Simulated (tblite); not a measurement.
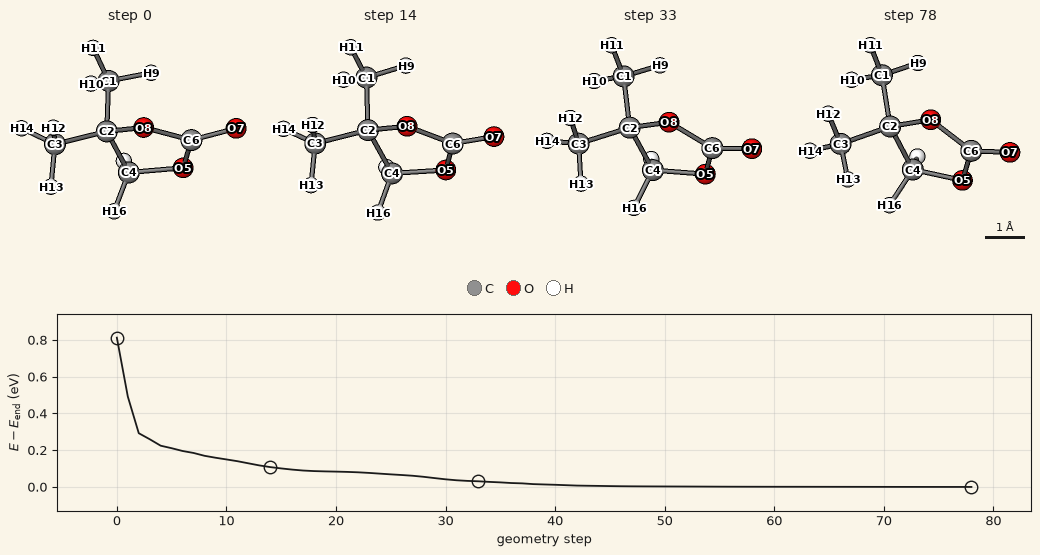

Frames of a relaxation of C₅H₈O₃, marked on the history of the run. The picture is a ball-and-stick view, seen at a tilt.

These are results of tblite 0.8.0, GFN2-xTB geometry optimisation, gas phase, not measurements. 

### What happens along the run?

The energy falls by 0.813 eV in 78 geometry steps. An O atom moves most after the best rigid fit: 0.71 Å. By element the largest moves are O 0.71 Å, H 0.67 Å, C 0.31 Å. Some distances before and after: C–O 1.275 → 1.186 Å, C–O 1.386 → 1.337 Å, C–C 1.504 → 1.550 Å, C–H 1.126 → 1.088 Å. Bond angles that change, for instance: C–O–C 105.4° → 111.4°, C–C–C 107.4° → 112.3°, C–C–H 114.6° → 110.0°. Among other motions, torsion angles change about C–O by about 30°, C–C by about 30°, C–C by about 25°. From step 0 to 14: an H atom moves most (0.25 Å), energy −0.705 eV. From step 14 to 33: an O atom moves most (0.39 Å), energy −0.077 eV. From step 33 to 78: an H atom moves most (0.30 Å), energy −0.031 eV.

```tsv
step	E − E(0), eV
0	0.0000
1	-0.3207
2	-0.5203
3	-0.5531
4	-0.5883
5	-0.6020
6	-0.6172
7	-0.6279
8	-0.6433
9	-0.6538
10	-0.6631
14	-0.7048
17	-0.7235
21	-0.7309
24	-0.7404
28	-0.7577
31	-0.7766
35	-0.7881
39	-0.7993
42	-0.8055
46	-0.8090
49	-0.8101
53	-0.8109
57	-0.8117
60	-0.8120
64	-0.8121
67	-0.8123
71	-0.8126
74	-0.8128
78	-0.8129
```

Timing: the GFN2-xTB geometry optimisation behind this (16 atoms in its input) needed 0.43 s of wall time on one thread of Arm Neoverse V1, with a peak memory of 0.18 GiB. The host was shared with other jobs, which can slow a run.
